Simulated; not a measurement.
# Ca on Ir(111): change of the work function, part 2 of 3

Aim: the work function of Ir(111) at several coverages of Ca (fcc site), and the dipole that each adsorbate carries.

Plane-wave DFT, PBE, built-in PAW.

So far, work function, upper face (eV): step 2 (the clean slab) 5.49.

## (3) Adsorbate added, k-mesh 4×4×1, coverage 0.111 ML

System of this step: Ca/Ir(111). The cell holds 37 atoms: 36 Ir and 1 Ca. Cell: a = 8.146 Å, b = 8.146 Å, c = 27.499 Å, α = 90.0°, β = 90.0°, γ = 60.0°. Vacuum lies along c.

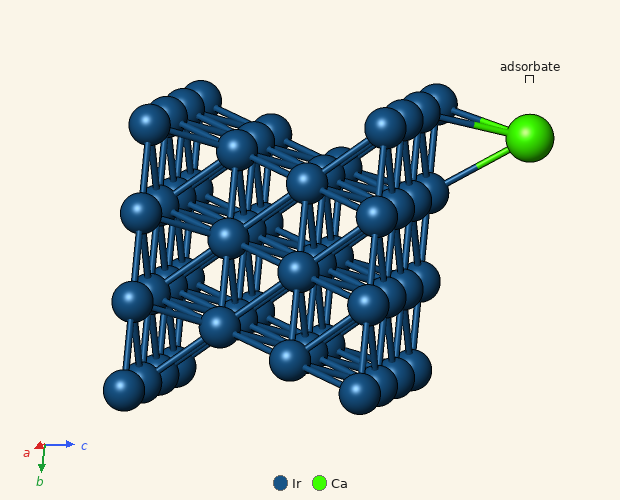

The cell of this step (iridium blue, calcium green). Some periodic images of atoms are drawn too.

The clean slab as it ended is repeated in the plane and the adsorbate is set on one face; the cell's size fixes the coverage, and the k-mesh shrinks with it to keep the sampling density about even. Adsorbate and upper layers relax, since the dipole depends on the height.

Contents of input.yaml:

```yaml
crystal:
  lattice:
    - [8.1458701194, 0.0, 0.0]
    - [4.0729350597, 7.0545304593, 0.0]
    - [0.0, 0.0, 27.4994194012]
  atoms:
    - { symbol: Ir, position: [0.0, 0.0, 0.327279637] }
    - { symbol: Ir, position: [0.1111111111, 0.1111111111, 0.4079004313] }
    - { symbol: Ir, position: [0.2222222222, 0.2222222222, 0.4884273727] }
    - { symbol: Ir, position: [0.0, 0.0, 0.5685677451] }
    - { symbol: Ir, position: [0.0, 0.3333333333, 0.327279637] }
    - { symbol: Ir, position: [0.1111111111, 0.4444444444, 0.4079004313] }
    - { symbol: Ir, position: [0.2222222222, 0.5555555556, 0.4884273727] }
    - { symbol: Ir, position: [0.0, 0.3333333333, 0.5685677451] }
    - { symbol: Ir, position: [0.0, 0.6666666667, 0.327279637] }
    - { symbol: Ir, position: [0.1111111111, 0.7777777778, 0.4079004313] }
    - { symbol: Ir, position: [0.2222222222, 0.8888888889, 0.4884273727] }
    - { symbol: Ir, position: [0.0, 0.6666666667, 0.5685677451] }
    - { symbol: Ir, position: [0.3333333333, 0.0, 0.327279637] }
    - { symbol: Ir, position: [0.4444444444, 0.1111111111, 0.4079004313] }
    - { symbol: Ir, position: [0.5555555556, 0.2222222222, 0.4884273727] }
    - { symbol: Ir, position: [0.3333333333, 0.0, 0.5685677451] }
    - { symbol: Ir, position: [0.3333333333, 0.3333333333, 0.327279637] }
    - { symbol: Ir, position: [0.4444444444, 0.4444444444, 0.4079004313] }
    - { symbol: Ir, position: [0.5555555556, 0.5555555556, 0.4884273727] }
    - { symbol: Ir, position: [0.3333333333, 0.3333333333, 0.5685677451] }
    - { symbol: Ir, position: [0.3333333333, 0.6666666667, 0.327279637] }
    - { symbol: Ir, position: [0.4444444444, 0.7777777778, 0.4079004313] }
    - { symbol: Ir, position: [0.5555555556, 0.8888888889, 0.4884273727] }
    - { symbol: Ir, position: [0.3333333333, 0.6666666667, 0.5685677451] }
    - { symbol: Ir, position: [0.6666666667, 0.0, 0.327279637] }
    - { symbol: Ir, position: [0.7777777778, 0.1111111111, 0.4079004313] }
    - { symbol: Ir, position: [0.8888888889, 0.2222222222, 0.4884273727] }
    - { symbol: Ir, position: [0.6666666667, 0.0, 0.5685677451] }
    - { symbol: Ir, position: [0.6666666667, 0.3333333333, 0.327279637] }
    - { symbol: Ir, position: [0.7777777778, 0.4444444444, 0.4079004313] }
    - { symbol: Ir, position: [0.8888888889, 0.5555555556, 0.4884273727] }
    - { symbol: Ir, position: [0.6666666667, 0.3333333333, 0.5685677451] }
    - { symbol: Ir, position: [0.6666666667, 0.6666666667, 0.327279637] }
    - { symbol: Ir, position: [0.7777777778, 0.7777777778, 0.4079004313] }
    - { symbol: Ir, position: [0.8888888889, 0.8888888889, 0.4884273727] }
    - { symbol: Ir, position: [0.6666666667, 0.6666666667, 0.5685677451] }
    - { symbol: Ca, position: [0.1111111111, 0.1111111111, 0.672720363] }
kpoints:
  mp_grid: { grid: [4, 4, 1] }
hamiltonian:
  xc: pbe
scf:
  occupations: { method: fermi_dirac, width: 0.1 }
  convergence: { dr2_threshold: 1.0e-08 }
efield:
  axis: 3
  dipole_correction: true
  ramp_position: 0.97
  ramp_width: 0.06
relax:
  f_tol: 0.02
  max_steps: 60
  constraints:
    - { sites: [0, 1, 4, 5, 8, 9, 12, 13, 16, 17, 20, 21, 24, 25, 28, 29, 32, 33] }
output:
  write_potential: true
  write_density: true
  volumetric_format: npy
```

Command:

```console
$ dft run input.yaml --threads 4 --pin off --max-ram 16384MiB --backend cpu --events-out ev --progress --plain --runs-dir out
```

Numbers of over 12 decimals in the logs are rounded to 6 here.

The log of the run:

```text
[...]
Crystal: 37 atoms, lattice volume = 1580.262 Å³
Basis set: ecut = 420 eV, 30889 PW (Γ), exchange–correlation on 120×120×384 points (8 copies of the dense FFT grid, shifted against one another)
Bands: 374, of which v1, the nominal top of the filled ones, is band 311 counted from 1 (310 counted from 0)
Symmetry: 6 space group operations
[...]
k-points: 4 of 16 (time reversal used)
[...]
SCF iter   1: F=—  HF=-431473.909835 eV  |F-HF|=—  |Δ(HF+E_count)|=         —  Δρ=7.21e-3  dr2=6.75e0  ethr=1.77e-3  p=0.878 e·Å  D=1.01e-1 V/Å  ΔV_dip=-2.76 eV  dr2_dipole=4.80e-1  V_vac-E_F(+/−)=2.37/5.14 eV  ⟨swp⟩=8.2  Hψ=6574  notcnv=0  defer=24
[...]
SCF iter  12: F=-431473.816348 eV  HF=-431473.816348 eV  |F-HF|=8.32e-9  |Δ(HF+E_count)|=   1.11e-7  Δρ=3.45e-7  dr2=6.29e-9  ethr=1.61e-12  p=0.998 e·Å  D=1.14e-1 V/Å  ΔV_dip=-3.14 eV  dr2_dipole=4.13e-11  V_vac-E_F(+/−)=2.37/5.51 eV  ⟨swp⟩=8.0  Hψ=11403  notcnv=0
SCF 1 converged in 12 iterations: F = -431473.816348 eV  dr2 = 6.29e-9
[...]
relax step   1: F+E_penalty+E_count = -431473.81634789 eV  Δ(F+E_penalty+E_count) = +0.000e0 eV  max|allowed force component| = 2.135e0 eV/Å  Δτ_max = 0.0000 Å  (12 SCF iters, accepted)
[...]
SCF iter  11: F=-431474.269329 eV  HF=-431474.269329 eV  |F-HF|=2.39e-9  |Δ(HF+E_count)|=   7.46e-8  Δρ=3.16e-7  dr2=3.66e-9  ethr=1.61e-12  p=1.070 e·Å  D=1.23e-1 V/Å  ΔV_dip=-3.37 eV  dr2_dipole=2.85e-12  V_vac-E_F(+/−)=2.14/5.51 eV  ⟨swp⟩=10.2  Hψ=10429  notcnv=0
SCF 2 converged in 11 iterations: F = -431474.269329 eV  dr2 = 3.66e-9
[...]
relax step   2: F+E_penalty+E_count = -431474.26932945 eV  Δ(F+E_penalty+E_count) = -4.530e-1 eV  max|allowed force component| = 1.780e0 eV/Å  Δτ_max = 0.1949 Å  (11 SCF iters, accepted)
SCF iter   1: F=—  HF=-431474.606053 eV  |F-HF|=—  |Δ(HF+E_count)|=         —  Δρ=3.69e-3  dr2=1.70e0  ethr=2.03e-3  p=1.070 e·Å  D=1.23e-1 V/Å  ΔV_dip=-3.37 eV  dr2_dipole=5.18e-1  V_vac-E_F(+/−)=2.16/5.53 eV  ⟨swp⟩=7.0  Hψ=3987  notcnv=0  defer=49
[...]
SCF iter  10: F=-431474.542396 eV  HF=-431474.542396 eV  |F-HF|=2.88e-8  |Δ(HF+E_count)|=   4.32e-8  Δρ=3.31e-7  dr2=2.22e-9  ethr=1.61e-12  p=1.046 e·Å  D=1.20e-1 V/Å  ΔV_dip=-3.29 eV  dr2_dipole=5.91e-11  V_vac-E_F(+/−)=2.22/5.51 eV  ⟨swp⟩=10.0  Hψ=10529  notcnv=0
SCF 3 converged in 10 iterations: F = -431474.542396 eV  dr2 = 2.22e-9
relax step   3: F+E_penalty+E_count = -431474.54239649 eV  Δ(F+E_penalty+E_count) = -2.731e-1 eV  max|allowed force component| = 7.067e-1 eV/Å  Δτ_max = 0.1963 Å  (10 SCF iters, accepted)
[...]
relax step   4: F+E_penalty+E_count = -431474.57410854 eV  Δ(F+E_penalty+E_count) = -3.171e-2 eV  max|allowed force component| = 5.142e-1 eV/Å  Δτ_max = 0.1948 Å  (10 SCF iters, accepted)
[...]
relax step   5: F+E_penalty+E_count = -431474.59273871 eV  Δ(F+E_penalty+E_count) = -1.863e-2 eV  max|allowed force component| = 4.147e-2 eV/Å  Δτ_max = 0.0650 Å  (9 SCF iters, accepted)
SCF iter   1: F=—  HF=-431474.589746 eV  |F-HF|=—  |Δ(HF+E_count)|=         —  Δρ=1.07e-4  dr2=8.86e-4  ethr=7.51e-7  p=0.996 e·Å  D=1.14e-1 V/Å  ΔV_dip=-3.14 eV  dr2_dipole=2.56e-4  V_vac-E_F(+/−)=2.37/5.51 eV  ⟨swp⟩=3.0  Hψ=2709  notcnv=0  defer=57
[...]
SCF iter   6: F=-431474.592902 eV  HF=-431474.592902 eV  |F-HF|=5.33e-8  |Δ(HF+E_count)|=   1.21e-7  Δρ=5.47e-7  dr2=7.63e-9  ethr=1.61e-12  p=0.999 e·Å  D=1.14e-1 V/Å  ΔV_dip=-3.14 eV  dr2_dipole=6.39e-11  V_vac-E_F(+/−)=2.36/5.51 eV  ⟨swp⟩=8.5  Hψ=11237  notcnv=0
SCF 6 converged in 6 iterations: F = -431474.592902 eV  dr2 = 7.63e-9
relax step   6: F+E_penalty+E_count = -431474.59290201 eV  Δ(F+E_penalty+E_count) = -1.633e-4 eV  max|allowed force component| = 4.325e-3 eV/Å  Δτ_max = 0.0040 Å  (6 SCF iters, accepted)
NSCF: frozen V_eff on 4 k-points
[...]
WARN: The input density's exchange-correlation potential varies sharply where the density is thin. Do not read a vacuum level from v_tot or v_xc, or from such a field of the output density. On a cell that repeats whose density bears no net charge and no dipole along the vacuum's axis use v_es (v_loc + v_h of the components); under efield.dipole_correction with no amplitude use v_es + v_field, which holds any external [...]
SCF converged after 6 iterations
Free energy (F): -431474.592902 eV
[...]
Internal energy: -431473.323081 eV  (E = F + TS)
E sigma→0 (E₀):  -431473.957992 eV
Entropy (-TS):   -1.269821 eV (-34.319 meV/atom)
Fermi energy:    5.842514 eV
Dipole field:    D = 0.114334 V/Å  (p = 0.998491 e·Å, saw-weighted, corrected)
Work function:   Φ+ = 2.3640 eV   Φ− = 5.5081 eV
[...]
--- Forces (eV/Å), atoms counted from 1 ---
  atom   1  Ir     0.01148590     0.00663139     0.15462887
  atom   2  Ir     0.00000000     0.00000000    -0.04146937
  atom   3  Ir    -0.00091767    -0.00052982     0.00171692
  atom   4  Ir    -0.00279136    -0.00161159    -0.00001149
  atom   5  Ir     0.00000000    -0.01326277     0.15462887
  atom   6  Ir     0.03451442    -0.02487481    -0.16228995
  atom   7  Ir     0.00042726    -0.00024668    -0.00049239
  atom   8  Ir    -0.00000000     0.00322319    -0.00001149
  atom   9  Ir    -0.03345100     0.01931295     0.21353760
  atom  10  Ir     0.03879943    -0.01745296    -0.16228995
  atom  11  Ir    -0.00000000     0.00105963     0.00171692
  atom  12  Ir     0.00023140    -0.00013360    -0.00090161
  atom  13  Ir    -0.01148590     0.00663139     0.15462887
  atom  14  Ir    -0.00428501     0.04232777    -0.16228995
  atom  15  Ir    -0.00000000     0.00049335    -0.00049239
  atom  16  Ir     0.00279136    -0.00161159    -0.00001149
  atom  17  Ir     0.00197491     0.00114022     0.12400395
  atom  18  Ir    -0.00000000    -0.00000000    -0.09261486
  atom  19  Ir    -0.00042726    -0.00024668    -0.00049239
  atom  20  Ir    -0.00130978    -0.00075620    -0.00053378
  atom  21  Ir     0.00000000    -0.00228043     0.12400395
  atom  22  Ir    -0.03879943    -0.01745296    -0.16228995
  atom  23  Ir    -0.00374531     0.00216236     0.00006930
  atom  24  Ir    -0.00000000     0.00151241    -0.00053378
  atom  25  Ir     0.00000000    -0.03862589     0.21353760
  atom  26  Ir     0.00428501     0.04232777    -0.16228995
  atom  27  Ir     0.00091767    -0.00052982     0.00171692
  atom  28  Ir    -0.00000000     0.00026720    -0.00090161
  atom  29  Ir    -0.00197491     0.00114022     0.12400395
  atom  30  Ir    -0.03451442    -0.02487481    -0.16228995
  atom  31  Ir    -0.00000000    -0.00432471     0.00006930
  atom  32  Ir     0.00130978    -0.00075620    -0.00053378
  atom  33  Ir     0.03345100     0.01931295     0.21353760
  atom  34  Ir    -0.00000000    -0.00000000    -0.36849788
  atom  35  Ir     0.00374531     0.00216236     0.00006930
  atom  36  Ir    -0.00023140    -0.00013360    -0.00090161
  atom  37  Ca    -0.00000000     0.00000000     0.00024199
  max |Σ_I F_I| component: 2.77e-5 eV/Å
--- Band table (eV) ---
  k-point 0: bands = [... 307 lower, 5.6000, 5.6025, 5.6025, 5.7632, 5.8156, 5.8169, 5.8169, 5.8563, ... 59 higher]
  k-point 1: bands = [... 307 lower, 5.4936, 5.7283, 5.7390, 5.8848, 5.9167, 5.9249, 5.9493, 6.0136, ... 59 higher]
  k-point 2: bands = [... 307 lower, 5.5745, 5.7430, 5.7933, 5.8831, 5.8846, 5.9471, 5.9500, 5.9571, ... 59 higher]
  k-point 3: bands = [... 307 lower, 5.6237, 5.7325, 5.8282, 5.8649, 5.9750, 6.0676, 6.1121, 6.1700, ... 59 higher]
--- Relaxed structure (6 steps of the walk, 6 accepted, 0 SCFs on fresh bases) ---
  F+E_penalty+E_count = -431474.59290201 eV   max|allowed force component| = 4.325e-3 eV/Å
  atoms:
    - { symbol: Ir, position: [1.111111328069972e-11, 1.1111113280699722e-11, 0.327279637] }
    - { symbol: Ir, position: [0.111111, 0.111111, 0.4079004313] }
    - { symbol: Ir, position: [0.221803, 0.221803, 0.488815] }
    - { symbol: Ir, position: [-0.00217394, -0.00217394, 0.569434] }
    - { symbol: Ir, position: [1.1111056519297335e-11, 0.333333, 0.327279637] }
    - { symbol: Ir, position: [0.111111, 0.444444, 0.4079004313] }
    - { symbol: Ir, position: [0.222414, 0.555460, 0.488863] }
    - { symbol: Ir, position: [-0.00217394, 0.337681, 0.569434] }
    - { symbol: Ir, position: [-2.2222279572048365e-11, 0.666667, 0.327279637] }
    - { symbol: Ir, position: [0.111111, 0.777778, 0.4079004313] }
    - { symbol: Ir, position: [0.221803, 0.889728, 0.488815] }
    - { symbol: Ir, position: [-0.000248594, 0.666791, 0.568740] }
    - { symbol: Ir, position: [0.333333, 1.1111113280699722e-11, 0.327279637] }
    - { symbol: Ir, position: [0.444444, 0.111111, 0.4079004313] }
    - { symbol: Ir, position: [0.555460, 0.222414, 0.488863] }
    - { symbol: Ir, position: [0.337681, -0.00217394, 0.569434] }
    - { symbol: Ir, position: [0.333333, 0.333333, 0.327279637] }
    - { symbol: Ir, position: [0.444444, 0.444444, 0.4079004313] }
    - { symbol: Ir, position: [0.555460, 0.555460, 0.488863] }
    - { symbol: Ir, position: [0.333465, 0.333465, 0.569315] }
    - { symbol: Ir, position: [0.333333, 0.666667, 0.327279637] }
    - { symbol: Ir, position: [0.444444, 0.777778, 0.4079004313] }
    - { symbol: Ir, position: [0.556564, 0.888385, 0.488086] }
    - { symbol: Ir, position: [0.333465, 0.666403, 0.569315] }
    - { symbol: Ir, position: [0.666667, -2.2222204306928902e-11, 0.327279637] }
    - { symbol: Ir, position: [0.777778, 0.111111, 0.4079004313] }
    - { symbol: Ir, position: [0.889728, 0.221803, 0.488815] }
    - { symbol: Ir, position: [0.666791, -0.000248594, 0.568740] }
    - { symbol: Ir, position: [0.666667, 0.333333, 0.327279637] }
    - { symbol: Ir, position: [0.777778, 0.444444, 0.4079004313] }
    - { symbol: Ir, position: [0.888385, 0.556564, 0.488086] }
    - { symbol: Ir, position: [0.666403, 0.333465, 0.569315] }
    - { symbol: Ir, position: [0.666667, 0.666667, 0.327279637] }
    - { symbol: Ir, position: [0.777778, 0.777778, 0.4079004313] }
    - { symbol: Ir, position: [0.888385, 0.888385, 0.488086] }
    - { symbol: Ir, position: [0.666791, 0.666791, 0.568740] }
    - { symbol: Ca, position: [0.111111, 0.111111, 0.653921] }
```

Run time: 15 min. Hardware: 4 threads of Arm Neoverse V1, shared host; peak memory 9.8 GiB; 45 min of CPU time.

Step by step:

| step | energy less that of the first step (eV) | largest force component (eV/Å) |
| --- | --- | --- |
| 1 | 0.0000 | 2.1350 |
| 2 | -0.4530 | 1.7798 |
| 3 | -0.7260 | 0.7067 |
| 4 | -0.7578 | 0.5142 |
| 5 | -0.7764 | 0.0415 |
| 6 | -0.7766 | 0.0043 |

The run keeps the 6 symmetry operations that it works with, so distortions that break them were not tested.

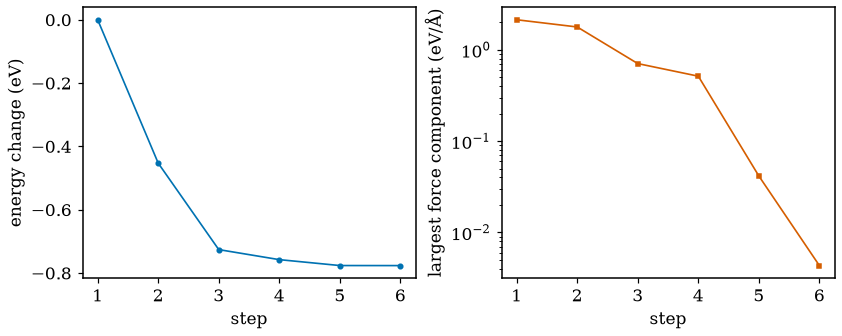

Energy and largest force along the relaxation.

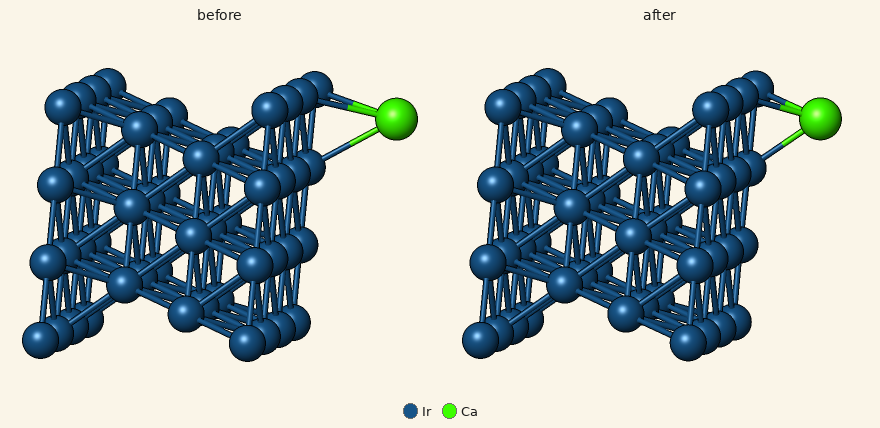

The structure before and after the relaxation, drawn at the same scale.

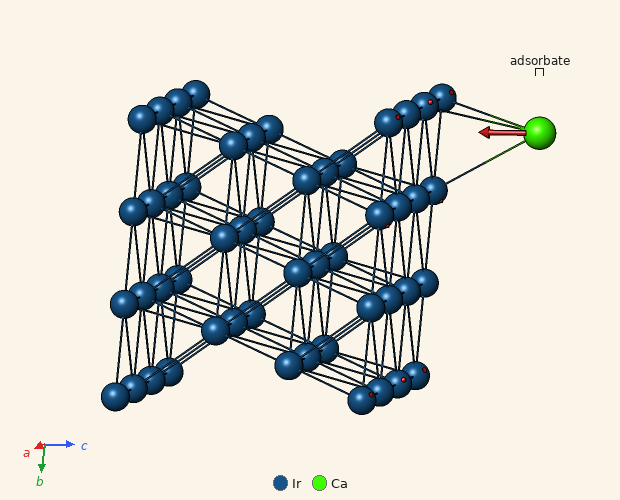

Displacements in the relaxation, exaggerated; the longest in the cell stands for 0.52 Å. Some periodic images of atoms are drawn too.

The atoms that moved most (Å):

| atom | dx | dy | dz | length |
| --- | --- | --- | --- | --- |
| Ca37 | 0.000 | 0.000 | -0.517 | 0.517 |
| Ir8 | 0.000 | 0.031 | 0.024 | 0.039 |
| Ir4 | -0.027 | -0.015 | 0.024 | 0.039 |
| Ir16 | 0.027 | -0.015 | 0.024 | 0.039 |
| Ir32 | -0.002 | 0.001 | 0.021 | 0.021 |
| Ir24 | 0.000 | -0.002 | 0.021 | 0.021 |
| Ir20 | 0.002 | 0.001 | 0.021 | 0.021 |
| Ir11 | 0.000 | 0.006 | 0.011 | 0.012 |

The relaxed structure:

```
Ir Ca
1.0
     8.14587    0.00000    0.00000
     4.07294    7.05453    0.00000
     0.00000    0.00000   27.49942
Ir Ca
36 1
Direct
  0.00000 0.00000 0.32728
  0.11111 0.11111 0.40790
  0.22180 0.22180 0.48882
  0.99783 0.99783 0.56943
  0.00000 0.33333 0.32728
  0.11111 0.44444 0.40790
  0.22241 0.55546 0.48886
  0.99783 0.33768 0.56943
  0.00000 0.66667 0.32728
  0.11111 0.77778 0.40790
  0.22180 0.88973 0.48882
  0.99975 0.66679 0.56874
  0.33333 0.00000 0.32728
  0.44444 0.11111 0.40790
  0.55546 0.22241 0.48886
  0.33768 0.99783 0.56943
  0.33333 0.33333 0.32728
  0.44444 0.44444 0.40790
  0.55546 0.55546 0.48886
  0.33347 0.33347 0.56931
  0.33333 0.66667 0.32728
  0.44444 0.77778 0.40790
  0.55656 0.88838 0.48809
  0.33347 0.66640 0.56931
  0.66667 0.00000 0.32728
  0.77778 0.11111 0.40790
  0.88973 0.22180 0.48882
  0.66679 0.99975 0.56874
  0.66667 0.33333 0.32728
  0.77778 0.44444 0.40790
  0.88838 0.55656 0.48809
  0.66640 0.33347 0.56931
  0.66667 0.66667 0.32728
  0.77778 0.77778 0.40790
  0.88838 0.88838 0.48809
  0.66679 0.66679 0.56874
  0.11111 0.11111 0.65392
```

This step gave:

- energy at zero smearing: -431473.9580 eV
- work function, upper face: 2.364 eV
- work function, lower face: 5.508 eV
- dipole along the normal: 0.9985 e·Å
- step between the vacuum levels: -3.144 eV

Running mean over 2.217 Å of the planar mean; the ramp of the sawtooth is left out. The electron's electrostatic potential energy less the Fermi level by z:

| z (Å) | electron's electrostatic potential energy less the Fermi level (eV) |
| --- | --- |
| 4 | 5.51 |
| 6 | 5.43 |
| 8 | -5.50 |
| 10 | -13.3 |
| 12 | -13.5 |
| 14 | -13.5 |
| 16 | -11.9 |
| 18 | 1.82 |
| 20 | 2.29 |
| 22 | 2.36 |
| 24 | 2.36 |

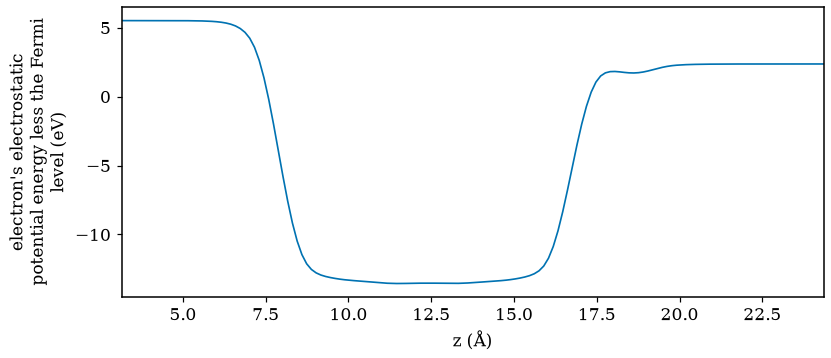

Electron's electrostatic potential energy less the Fermi level, plotted against z.

The relaxation took 6 steps and lowered the energy by 0.78 eV; the largest force on the free atoms ends at 0.0043 eV/Å.

The covered face has 2.36 eV, -3.12 eV against the clean one; the bare back face has moved by +0.01 eV, a measure of how thin the slab is.

(Part 2 of 3 ends here.)

[Logs are printed without paths, hosts, clocks, repeated set-up lines and the standing remarks that a program may print on its own settings, such as how far it seeks lower states.]

[Hosts, paths, dates, database ids (printed as entryN), source tags and the programs' standing remarks are cut or masked in the printed files.]

[Maps of the electrostatic potential energy from the program leave out the sawtooth potential of an applied field or a dipole correction, so their vacuum need not be flat; planar profiles and work functions include it.]
